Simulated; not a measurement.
**Antimonene bilayer (AA') in a perpendicular field**

Wanted: the out-of-plane response of the antimonene bilayer (AA'). A positive field points along +c.

Calculated with an electronic-structure code; plane-wave DFT, PBE-D3(BJ), built-in PAW.

## 1. Starting point

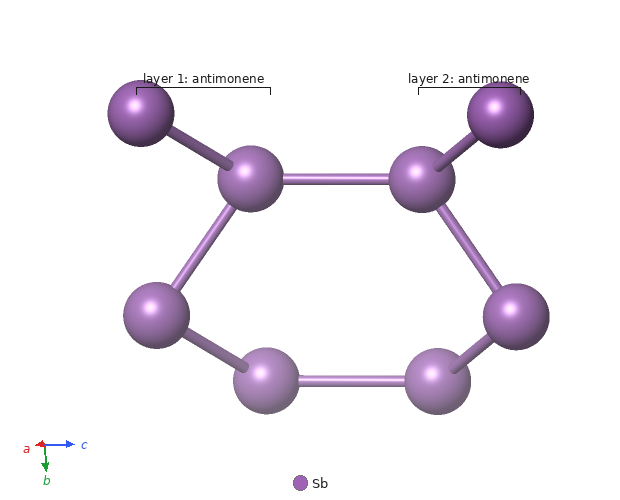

The cell as given, from the side, with the c axis across the page (antimony purple). 1×2×1 cells are drawn.

The cell holds 4 atoms: 4 Sb. Its edges and angles: a = 4.120 Å, b = 4.120 Å, c = 43.600 Å, α = 90.0°, β = 90.0°, γ = 120.0°. Regions: layer 1: antimonene, 2 atoms (2 Sb); layer 2: antimonene, 2 atoms (2 Sb). Vacuum lies along c.

## 2. Relaxing the slab

The starting cell is a guess, so the in-plane lattice and the atoms are relaxed first, with the slab cut off from its images along the normal.

input.yaml reads:

```yaml
crystal:
  lattice:
    - [4.12, 0.0, 0.0]
    - [-2.06, 3.5680246636, 0.0]
    - [0.0, 0.0, 43.5999999986]
  atoms:
    - { symbol: Sb, position: [0.6666666667, 0.3333333333, 0.4277522936] }
    - { symbol: Sb, position: [0.3333333333, 0.6666666667, 0.4655963303] }
    - { symbol: Sb, position: [0.3333333333, 0.6666666667, 0.5344036697] }
    - { symbol: Sb, position: [0.6666666667, 0.3333333333, 0.5722477064] }
  periodic: [true, true, false]
kpoints:
  mp_grid: { grid: [12, 12, 1] }
hamiltonian:
  xc: pbe
  dispersion: d3bj
scf:
  occupations: { method: fermi_dirac, width: 0.05 }
  convergence: { dr2_threshold: 1.0e-09 }
relax:
  f_tol: 0.004
  max_steps: 90
  cell: {}
output:
  write_potential: true
  write_density: true
  volumetric_format: npy
```

Started as:

```sh
> dft run input.yaml --threads 2 --pin off --max-ram 3072MiB --backend cpu --events-out ev --progress --plain --runs-dir out
```

Numbers of over 12 decimals in the logs are rounded to 6 here.

The log of the run:

```text
Warning: relax.cell: scf.convergence.dr2_threshold = 1e-9 eV is looser than the 1.50551394521e-10 eV advised for a relaxation that steers and ends on the stress (1e-10 eV for each atom of the cell: 4, times the square of relax.cell.stress_2d_tol = 0.05 N/m over 16.3 Å (the atoms' height at the walk's start and 5 Å past either face), 3.067e-2 GPa, over a crystal's default 0.05). What an SCF threshold leaves in a stress goes as its square root, and in the free energy as the threshold itself, and one threshold admits the most on a small cell: [figures from the program's tests cut] Set scf.convergence.dr2_threshold to 1.50551394521e-10 eV or tighter. [rest of the remark cut]
Engine: dft, aarch64-unknown-linux-gnu
Pseudopotentials: kind: paw
Pseudopotential: Sb, paw, valence charge 15, recommended cutoff 420 eV (normal), Sb.paw
Functional definition: PBE
  parameter kappa = 0.804
  parameter beta = 0.066725
  exchange = pbe_x(kappa = kappa, mu = beta*pi^2/3)
  correlation = pbe_c(beta = beta)
Crystal: 4 atoms, lattice volume = 640.931 Å³
Basis set: ecut = 420 eV, 12397 PW (Γ), exchange–correlation on 60×60×600 points (8 copies of the dense FFT grid, shifted against one another)
Bands: 36, of which v1, the nominal top of the filled ones, is band 30 counted from 1 (29 counted from 0)
Symmetry: 12 space group operations
Space group: P-6m2 (ITA 187), of the structure as read, at distance tolerance 8.6e-5 Å
k-points: 19 of 144 (time reversal used)
Non-local potential: Sb, projectors of the file, l = 0: 2, l = 1: 2, l = 2: 2, l = 3: 2
PAW form: soft (Blöchl's): semilocal exchange-correlation on the pseudo side does not see the compensation charge
PAW one-centre angular grid: Sb, 590 points (default); XC on 64 Gauss nodes
Initial density: superposition of atomic densities (neutral atoms: chi_scale 0, normalization atom), corrected by the library's trained network
Initial wavefunctions: pseudopotential atomic-orbital guess
Functional: x = pbe(κ = 0.804, μ = 0.219515), c = pbe(β = 0.066725)
SCF iter   1: F=—  HF=-25938.287508 eV  |F-HF|=—  |Δ(HF+E_count)|=         —  Δρ=8.62e-4  dr2=7.62e-3  ethr=1.77e-3  ⟨swp⟩=16.2  Hψ=4421  notcnv=0
preconditioner: auto → LDOS  [metal: Δε(μ)=0.020 eV  Ē_g=7.379 eV  σ=0.050 eV  W_gap=0.10  n_scr=66 (ndim 8)  ℏωp=6.6 eV  f_vac=0.759  D(μ)=3.55/eV (n_scr^D=12)  β→1.0]
SCF iter   2: F=—  HF=-25938.283430 eV  |F-HF|=—  |Δ(HF+E_count)|=   4.08e-3  Δρ=4.16e-4  dr2=9.68e-4  ethr=1.27e-5  ⟨swp⟩=3.2  Hψ=1732  notcnv=0  defer=4
SCF iter   3: F=—  HF=-25938.283642 eV  |F-HF|=—  |Δ(HF+E_count)|=   2.12e-4  Δρ=1.75e-4  dr2=2.31e-4  ethr=1.61e-6  ⟨swp⟩=3.0  Hψ=1436  notcnv=0  defer=4
SCF iter   4: F=—  HF=-25938.283610 eV  |F-HF|=—  |Δ(HF+E_count)|=   3.24e-5  Δρ=6.01e-5  dr2=2.57e-5  ethr=3.85e-7  ⟨swp⟩=2.6  Hψ=1316  notcnv=0  defer=4
SCF iter   5: F=—  HF=-25938.283617 eV  |F-HF|=—  |Δ(HF+E_count)|=   7.57e-6  Δρ=2.04e-5  dr2=4.16e-6  ethr=4.29e-8  ⟨swp⟩=2.8  Hψ=1385  notcnv=0  defer=4
SCF iter   6: F=—  HF=-25938.283596 eV  |F-HF|=—  |Δ(HF+E_count)|=   2.15e-5  Δρ=7.66e-6  dr2=5.56e-7  ethr=6.93e-9  ⟨swp⟩=3.0  Hψ=1387  notcnv=0  defer=4
SCF iter   7: F=—  HF=-25938.283596 eV  |F-HF|=—  |Δ(HF+E_count)|=   5.71e-8  Δρ=2.45e-6  dr2=8.49e-8  ethr=9.27e-10  ⟨swp⟩=2.7  Hψ=1334  notcnv=0  defer=4
SCF iter   8: F=—  HF=-25938.283596 eV  |F-HF|=—  |Δ(HF+E_count)|=   5.13e-9  Δρ=1.12e-6  dr2=9.27e-9  ethr=1.41e-10  ⟨swp⟩=3.9  Hψ=1662  notcnv=0  defer=4
SCF iter   9: F=—  HF=-25938.283596 eV  |F-HF|=—  |Δ(HF+E_count)|=   3.02e-9  Δρ=3.05e-7  dr2=1.22e-9  ethr=1.54e-11  ⟨swp⟩=2.2  Hψ=1285  notcnv=0  defer=4
SCF iter  10: F=-25938.283596 eV  HF=-25938.283596 eV  |F-HF|=4.33e-10  |Δ(HF+E_count)|=   2.51e-9  Δρ=7.47e-8  dr2=9.79e-11  ethr=1.67e-12  ⟨swp⟩=11.4  Hψ=4632  notcnv=0
SCF 1 converged in 10 iterations: F = -25938.283596 eV  dr2 = 9.79e-11
  greatest PAW one-centre occupation: 0.996 electrons in one spin orbital (limit 2), on the Sb atom at site 2 (counted from 0), in its partial waves of l = 2
relax step   1: F+E_penalty+E_count = -25938.28359576 eV  Δ(F+E_penalty+E_count) = +0.000e0 eV  max|allowed force component| = 1.096e0 eV/Å  Δτ_max = 0.0000 Å  P = -0.047 N/m  Ω = 640.931 Å³  fix = [c, alpha, beta]  reactions: c -0.000 N/m  (10 SCF iters, accepted)
Crystal: 4 atoms, lattice volume = 643.606 Å³
Basis set: ecut = 420 eV, 12409 PW (Γ), exchange–correlation on 60×60×600 points (8 copies of the dense FFT grid, shifted against one another)
Initial density: handed on by an earlier stage of this run
Initial wavefunctions: those handed on with the density
iter 1 solved again at ethr=1.38e-4 eV; its pass at ethr=3.10e-3 eV (dr2=8.25e-2 eV) is discarded
SCF iter   1: F=—  HF=-25938.581459 eV  |F-HF|=—  |Δ(HF+E_count)|=         —  Δρ=3.71e-3  dr2=8.18e-2  ethr=1.38e-4  ⟨swp⟩=2.0  Hψ=4360  notcnv=0
preconditioner: auto → LDOS  [insulator: Δε(μ)=0.299 eV  Ē_g=7.390 eV  σ=0.050 eV  W_gap=0.90  n_scr=66 (ndim 8)  ℏωp=6.5 eV  f_vac=0.752  D(μ)=0.24/eV (n_scr^D=2)  ε∞_Penn≈1.8  β→1.0]
SCF iter   2: F=—  HF=-25938.599303 eV  |F-HF|=—  |Δ(HF+E_count)|=   1.78e-2  Δρ=1.74e-3  dr2=1.85e-1  ethr=1.36e-4  ⟨swp⟩=4.6  Hψ=1770  notcnv=0  recentre
SCF iter   3: F=—  HF=-25938.579061 eV  |F-HF|=—  |Δ(HF+E_count)|=   2.02e-2  Δρ=1.45e-3  dr2=5.21e-2  ethr=1.36e-4  ⟨swp⟩=5.0  Hψ=1734  notcnv=0
SCF iter   4: F=—  HF=-25938.574097 eV  |F-HF|=—  |Δ(HF+E_count)|=   4.96e-3  Δρ=2.13e-4  dr2=8.92e-4  ethr=8.69e-5  ⟨swp⟩=2.7  Hψ=974  notcnv=0  defer=2
SCF iter   5: F=—  HF=-25938.573886 eV  |F-HF|=—  |Δ(HF+E_count)|=   2.11e-4  Δρ=4.73e-5  dr2=1.81e-5  ethr=1.49e-6  ⟨swp⟩=3.9  Hψ=1539  notcnv=0  defer=2
SCF iter   6: F=—  HF=-25938.573898 eV  |F-HF|=—  |Δ(HF+E_count)|=   1.16e-5  Δρ=1.20e-5  dr2=7.51e-7  ethr=3.02e-8  ⟨swp⟩=3.1  Hψ=1367  notcnv=0  defer=2
SCF iter   7: F=—  HF=-25938.573882 eV  |F-HF|=—  |Δ(HF+E_count)|=   1.60e-5  Δρ=3.02e-6  dr2=6.03e-8  ethr=1.25e-9  ⟨swp⟩=3.5  Hψ=1380  notcnv=0  defer=2
SCF iter   8: F=—  HF=-25938.573882 eV  |F-HF|=—  |Δ(HF+E_count)|=   1.40e-7  Δρ=8.53e-7  dr2=5.59e-9  ethr=1.01e-10  ⟨swp⟩=3.7  Hψ=1528  notcnv=0  defer=2
SCF iter   9: F=-25938.573882 eV  HF=-25938.573882 eV  |F-HF|=1.51e-9  |Δ(HF+E_count)|=   2.96e-9  Δρ=1.74e-7  dr2=1.57e-10  ethr=1.67e-12  ⟨swp⟩=12.1  Hψ=4978  notcnv=0
SCF 2 converged in 9 iterations: F = -25938.573882 eV  dr2 = 1.57e-10
  greatest PAW one-centre occupation: 0.996 electrons in one spin orbital (limit 2), on the Sb atom at site 1 (counted from 0), in its partial waves of l = 2
[...]
SCF iter   7: F=—  HF=-25938.701724 eV  |F-HF|=—  |Δ(HF+E_count)|=   1.69e-5  Δρ=3.28e-6  dr2=7.78e-8  ethr=1.45e-9  ⟨swp⟩=3.8  Hψ=1592  notcnv=0
SCF iter   8: F=—  HF=-25938.701724 eV  |F-HF|=—  |Δ(HF+E_count)|=   5.39e-8  Δρ=8.84e-7  dr2=6.18e-9  ethr=1.30e-10  ⟨swp⟩=2.8  Hψ=1331  notcnv=0
SCF iter   9: F=-25938.701724 eV  HF=-25938.701724 eV  |F-HF|=1.82e-10  |Δ(HF+E_count)|=   8.39e-9  Δρ=2.50e-7  dr2=6.01e-10  ethr=1.67e-12  ⟨swp⟩=12.3  Hψ=5064  notcnv=0
SCF 3 converged in 9 iterations: F = -25938.701724 eV  dr2 = 6.01e-10
relax step   3: F+E_penalty+E_count = -25938.70172366 eV  Δ(F+E_penalty+E_count) = -1.278e-1 eV  max|allowed force component| = 2.557e-1 eV/Å  Δτ_max = 0.1950 Å  P = -0.450 N/m  Ω = 632.759 Å³  energy of the carried Pulay correction = +3.101e-4 eV  fix = [c, alpha, beta]  reactions: c -0.000 N/m  (9 SCF iters, accepted)
[...]
relax step   4: F+E_penalty+E_count = -25938.73148273 eV  Δ(F+E_penalty+E_count) = -2.976e-2 eV  max|allowed force component| = 1.454e-1 eV/Å  Δτ_max = 0.0943 Å  P = -0.216 N/m  Ω = 627.135 Å³  energy of the carried Pulay correction = +5.258e-4 eV  fix = [c, alpha, beta]  reactions: c -0.000 N/m  (9 SCF iters, accepted)
[...]
relax step   5: F+E_penalty+E_count = -25938.74183419 eV  Δ(F+E_penalty+E_count) = -1.035e-2 eV  max|allowed force component| = 4.109e-2 eV/Å  Δτ_max = 0.1102 Å  P = -0.018 N/m  Ω = 625.604 Å³  energy of the carried Pulay correction = +5.849e-4 eV  fix = [c, alpha, beta]  reactions: c -0.000 N/m  (9 SCF iters, accepted)
[...]
relax step   6: F+E_penalty+E_count = -25938.74087142 eV  Δ(F+E_penalty+E_count) = +9.628e-4 eV  max|allowed force component| = 7.982e-2 eV/Å  Δτ_max = 0.0220 Å  P = +0.137 N/m  Ω = 620.019 Å³  energy of the carried Pulay correction = +8.015e-4 eV  fix = [c, alpha, beta]  (8 SCF iters, rejected (line search))
[...]
relax step   7: F+E_penalty+E_count = -25938.74217762 eV  Δ(F+E_penalty+E_count) = -3.434e-4 eV  max|allowed force component| = 1.242e-3 eV/Å  Δτ_max = 0.0098 Å  P = -0.003 N/m  Ω = 624.275 Å³  energy of the carried Pulay correction = +6.363e-4 eV  fix = [c, alpha, beta]  reactions: c -0.000 N/m  (8 SCF iters, accepted)
Initial wavefunctions: pseudopotential atomic-orbital guess (no wavefunctions were taken with the density)
iter 1 solved again at ethr=5.13e-7 eV; its pass at ethr=3.10e-3 eV (dr2=3.08e-4 eV) is discarded
SCF iter   1: F=—  HF=-25938.741523 eV  |F-HF|=—  |Δ(HF+E_count)|=         —  Δρ=1.12e-5  dr2=1.01e-7  ethr=5.13e-7  ⟨swp⟩=5.1  Hψ=6649  notcnv=0
eigensolver tolerance schedule: the retry pair's looser diagonalisation over-reported the residual by 3050.61 of it (diagonalisation noise at 1.02 of the residual, at the tolerance the schedule requests for it); recorded, not acted on — ethr = c·dr2/N_el stays at c = 1.0e-1
preconditioner: auto → Resta (q_TF=auto, 1.847 Å⁻¹)  ε∞=1.8  [insulator: Δε(μ)=0.880 eV  Ē_g=7.315 eV  σ=0.050 eV  W_gap=1.00  n_scr=66 (ndim 8)  ℏωp=6.6 eV  f_vac=0.734  D(μ)=0.00/eV (n_scr^D=0)  ε∞_Penn≈1.8  vacuum switching on, ρ_ref=3.9e-3 e/Å³]
SCF iter   2: F=—  HF=-25938.741499 eV  |F-HF|=—  |Δ(HF+E_count)|=   2.38e-5  Δρ=6.05e-6  dr2=3.48e-8  ethr=1.68e-10  ⟨swp⟩=5.0  Hψ=2102  notcnv=0
SCF iter   3: F=—  HF=-25938.741500 eV  |F-HF|=—  |Δ(HF+E_count)|=   9.23e-8  Δρ=1.32e-6  dr2=4.83e-9  ethr=5.79e-11  ⟨swp⟩=2.8  Hψ=1333  notcnv=0
SCF iter   4: F=—  HF=-25938.741500 eV  |F-HF|=—  |Δ(HF+E_count)|=   3.64e-9  Δρ=3.96e-7  dr2=2.96e-9  ethr=8.05e-12  ⟨swp⟩=4.0  Hψ=1492  notcnv=0
SCF iter   5: F=—  HF=-25938.741500 eV  |F-HF|=—  |Δ(HF+E_count)|=  2.69e-10  Δρ=2.78e-7  dr2=1.43e-9  ethr=4.94e-12  ⟨swp⟩=2.5  Hψ=809  notcnv=0
SCF iter   6: F=-25938.741500 eV  HF=-25938.741500 eV  |F-HF|=5.82e-11  |Δ(HF+E_count)|=  1.60e-10  Δρ=7.45e-8  dr2=8.81e-11  ethr=1.67e-12  ⟨swp⟩=14.7  Hψ=4964  notcnv=0
SCF 8 converged in 6 iterations: F = -25938.741500 eV  dr2 = 8.81e-11
relax step   8: F+E_penalty+E_count = -25938.74149957 eV  Δ(F+E_penalty+E_count) = +6.780e-4 eV  max|allowed force component| = 1.311e-3 eV/Å  Δτ_max = 0.0000 Å  P = -0.000 N/m  Ω = 624.275 Å³  fix = [c, alpha, beta]  reactions: c -0.000 N/m  stress off target by 3.06e-4 N/m on what of the cell is left free  SCF on the basis re-selected at this cell (its energy is not comparable with the rows above)  (6 SCF iters)
basis re-selected at this cell: Δ(F+E_penalty+E_count) = +6.780e-4 eV, ΔP = +0.003 N/m vs the last step (what re-selecting the basis moved, of the pressure what is left beyond the Pulay correction that the steps carried, after the strain that the cell walked since its last selection, with what the two solves' SCF thresholds leave and, on support functions, any second-order correction that the steps lacked; it is no m [...]
WARN: The output density's exchange-correlation potential varies sharply where the density is thin. Do not read a vacuum level from v_tot or v_xc, or from such a field of the output density. On a cell that repeats whose density bears no net charge and no dipole along the vacuum's axis use v_es (v_loc + v_h of the components); under efield.dipole_correction with no amplitude use v_es + v_field, which holds any externa [...]
SCF converged after 6 iterations
Free energy (F): -25938.741500 eV
Harris-Foulkes:  -25938.741500 eV  (|F-HF|=5.82e-11)
Internal energy: -25938.741489 eV  (E = F + TS)
E sigma→0 (E₀):  -25938.741494 eV
Entropy (-TS):   -0.000010 eV (-0.003 meV/atom)
Fermi energy:    -4.257915 eV
--- Per-component energies (eV) ---
  E_band       = -1516.103780
  E_kinetic    = 826.350046
  E_local      = -177214.977317  (includes V_loc(G=0)·N_el)
  E_nonlocal   = 1448.557608
  E_hartree    = 87891.822964
  E_xc         = -552.145788
  E_vxc        = -382.519706  (∫ρ·V_xc dr)
  E_paw        = -18301.021172  (= ΣΔE_a)
  E_vpaw       = -1977.159023  (= ΣTr[D̂ρ^β])
  E_aug_tail   = -0.000006  (compensation charges beyond the density's cutoff)
  E_ewald      = 79963.806966
  E_disp       = -1.134790  (pairwise vdW)
  E_smearing   = -0.000010  (= −TS)
  E_closure    = -0.000000  (closes the sum)
  Σ components = -25938.741500   (vs F -25938.741500, Δ=0.00e0)
--- Forces (eV/Å), atoms counted from 1 ---
  atom   1  Sb     0.00000000    -0.00000000    -0.00131058
  atom   2  Sb     0.00000000     0.00000000    -0.00003547
  atom   3  Sb     0.00000000     0.00000000     0.00003547
  atom   4  Sb     0.00000000    -0.00000000     0.00131058
  max |Σ_I F_I| component: 9.25e-18 eV/Å
--- 2D stress c σ (N/m, compression-positive) ---
       -0.000306      -0.000000       0.000000
        0.000000      -0.000306       0.000000
        0.000000       0.000000       0.000000
  P = ½ c Tr σ = -0.0003 N/m
--- Band table (eV; the first three rows and the last of 19) ---
  k-point 0: bands = [... 26 lower, -4.7346, -4.7346, -4.6832, -4.6832, -3.1645, -2.7270, -1.9860, -1.9860, ... 2 higher]
  k-point 1: bands = [... 26 lower, -5.4360, -4.9134, -4.8945, -4.8621, -2.6759, -2.3713, -2.0896, -1.8379, ... 2 higher]
  k-point 2: bands = [... 26 lower, -5.8780, -5.3082, -5.2571, -4.8792, -3.0832, -2.8127, -1.5333, -1.5149, ... 2 higher]
  k-point 18: bands = [... 26 lower, -7.0762, -6.7458, -6.6092, -6.3297, -3.6429, -3.1934, -1.6703, -1.6558, ... 2 higher]
  the weakly bound empty levels are not read free of the cell's end (no_gap_told)
--- Relaxed structure (7 steps of the walk, 6 accepted, 1 SCFs on fresh bases) ---
  F+E_penalty+E_count = -25938.74149957 eV   max|allowed force component| = 1.311e-3 eV/Å   (the final SCF, on the basis selected at the relaxed cell)
  cell:  # Å, volume = 624.2746 Å³
    - [4.066111, 0, 0.0]
    - [-2.033056, 3.521356, 0.0]
    - [0.0, 0.0, 43.5999999986]
  atoms:
    - { symbol: Sb, position: [0.666667, 0.333333, 0.415759] }
    - { symbol: Sb, position: [0.333333, 0.666667, 0.453657] }
    - { symbol: Sb, position: [0.333333, 0.666667, 0.546343] }
    - { symbol: Sb, position: [0.666667, 0.333333, 0.584241] }
```

It took 4.8 min on 2 threads of Arm Neoverse N1, shared host; peak memory 0.88 GiB.

Relaxation path:

| step | energy less that of the first step (eV) | largest force component (eV/Å) | volume (Å³) |
| --- | --- | --- | --- |
| 1 | 0.0000 | 1.0964 | 640.93 |
| 2 | -0.2903 | 0.5289 | 643.61 |
| 3 | -0.4181 | 0.2557 | 632.76 |
| 4 | -0.4479 | 0.1454 | 627.13 |
| 5 | -0.4582 | 0.0411 | 625.60 |
| 6 | -0.4573 | 0.0798 | 620.02 |
| 7 | -0.4586 | 0.0012 | 624.27 |
| 8* | -0.4579 | 0.0013 | 624.27 |

Relaxation steps marked * repeat the geometry before them on a plane-wave basis chosen anew for their cell, so energy and pressure can jump there. Relaxation step 6 was tried and not accepted.

Forces are held to the 12 operations that the run works with; a distortion that breaks them can't arise in this run.

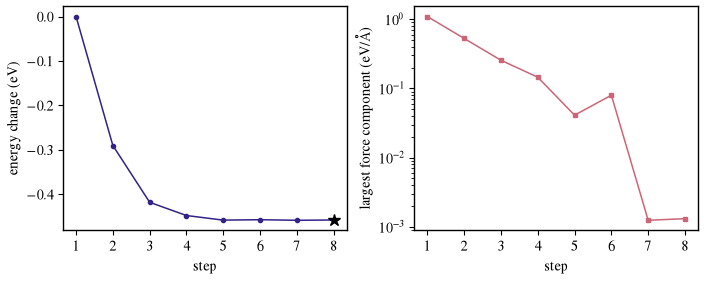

Energy and largest force along the relaxation. Stars mark steps on a basis chosen anew.

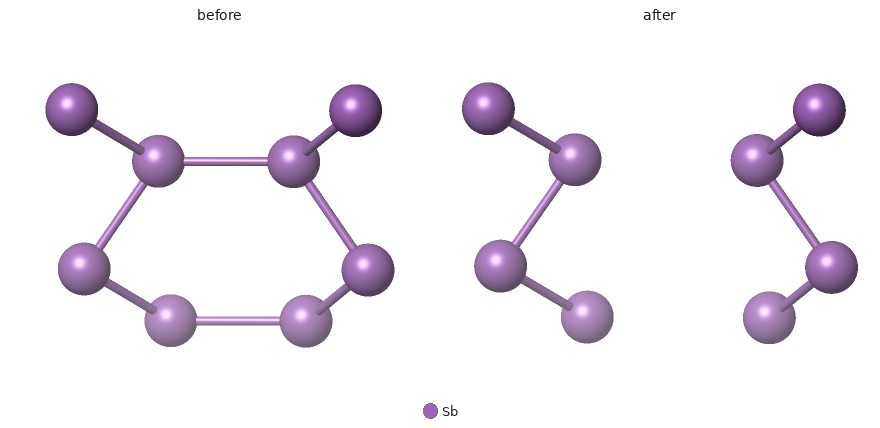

The structure before and after the relaxation, drawn at the same scale.

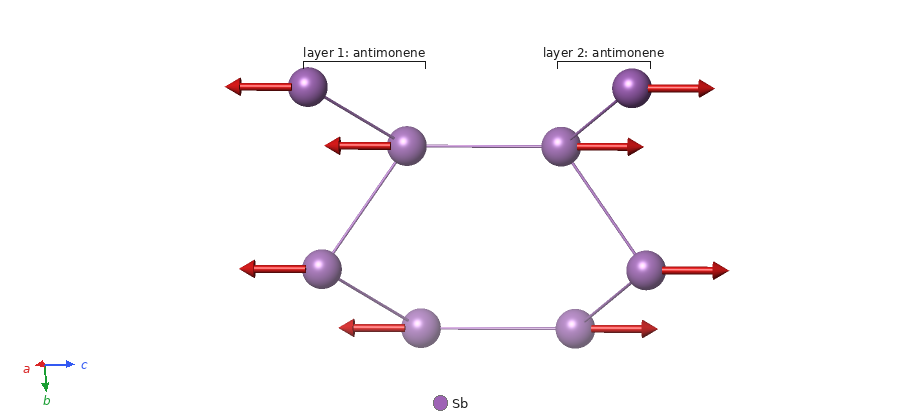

Displacements in the relaxation, exaggerated, measured against the changing cell; the longest in the cell stands for 0.52 Å. 1×2×1 cells are drawn.

| cell as run | before | after | change |
| --- | --- | --- | --- |
| a (Å) | 4.120 | 4.066 | -1.3 % |
| b (Å) | 4.120 | 4.066 | -1.3 % |

The atoms that moved most (Å, along periodic axes as changes of fractional coordinates times the final cell, across vacuum about the mean position):

```csv
atom,dx,dy,dz,length
Sb1,0.000,0.000,-0.523,0.523
Sb4,0.000,0.000,0.523,0.523
Sb3,0.000,0.000,0.521,0.521
Sb2,0.000,0.000,-0.521,0.521
```

The lattice constant a goes from 4.120 to 4.066 Å.

[end of part 1 of 2]

[Logs are printed without paths, hosts, clocks, repeated set-up lines and the standing remarks that a program may print on its own settings, such as how far it seeks lower states.]

[Hosts, paths, dates, database ids (printed as entryN), source tags and the programs' standing remarks are cut or masked in the printed files.]

[Maps of the electrostatic potential energy from the program leave out the sawtooth potential of an applied field or a dipole correction, so their vacuum need not be flat; planar profiles and work functions include it.]
